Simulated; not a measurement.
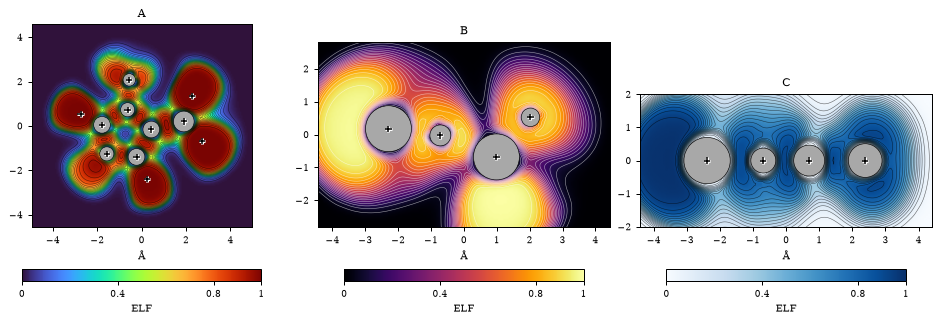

The electron localisation function of 3 systems, each on a plane through atoms (crosses mark nuclei in the plane; grey discs cover the cores).

All numbers below come from an electronic-structure code, isolated molecule in a Gaussian basis; Kohn-Sham density functional theory, functional PBE0.

System 1: NOSi2 (SMILES O=[Si-]N=[Si]) (charge −1), the molecular plane. Geometry: r2SCAN-D4/def2-SVPD.

```xyz
4

N    -0.0761    0.5713   -0.6479
O    -0.2079    1.4463   -3.3004
Si   -0.9502    1.5722   -1.9023
Si    0.4127   -0.1705    0.6718
```

System 2: CBClSi (SMILES [Si]=C=BCl), a plane that holds the molecular axis. Geometry: PBE-D3(BJ)/def2-SVP.

```xyz
4

C     0.0000    0.0000   -0.6913
B     0.0000    0.0000    0.6940
Cl    0.0000    0.0000    2.3872
Si    0.0000    0.0000   -2.3899
```

System 3: C3H5BN2O, the plane of atoms C2, N5 and C3. Geometry: PBE0-D3(BJ)/def2-SVP.

```tsv
atom	x (Å)	y (Å)	z (Å)
C	-1.7557	0.3152	1.1450
C	-1.7337	-0.6471	0.1241
C	0.1649	0.2973	0.0093
B	-2.8177	0.7111	2.1409
N	-0.5697	-0.6544	-0.5513
N	-0.5006	0.8964	1.0051
O	0.0409	1.8379	1.8092
H	-3.8632	0.1098	2.1510
H	-2.6430	1.6265	2.9131
H	-2.5494	-1.3260	-0.1280
H	1.1811	0.5842	-0.2614
H	-0.5525	2.6014	1.7554
```

**Match each panel to its system.**

Panel A is system 3, C3H5BN2O: the plane holds C, B, N, O and H. C–N (1.33 Å): the ELF peaks at about 0.90 between the atoms: a covalent bond. Panel B is system 1, NOSi2: the plane holds N, O and Si. Si–O (1.59 Å): the ELF peaks at about 0.85 between the atoms, as expected for a polar covalent bond. Panel C is system 2, CBClSi: the plane holds C, B, Cl and Si. C–B (1.39 Å): the ELF peaks at about 0.90 between the atoms: a covalent bond.

Cost: 3 timed runs behind this (inputs of 4 to 12 atoms) took 9.6 to 12 s of wall time each, on 1 to 2 threads of Intel Xeon at 2.5 GHz (Skylake/Cascade Lake). Launch command of the longest: `dft run input.yaml --threads 2 --pin off --max-ram 5220MiB --events-out events.jsonl --progress --plain --runs-dir runs`. The hosts were shared with other jobs. The program was a development build.
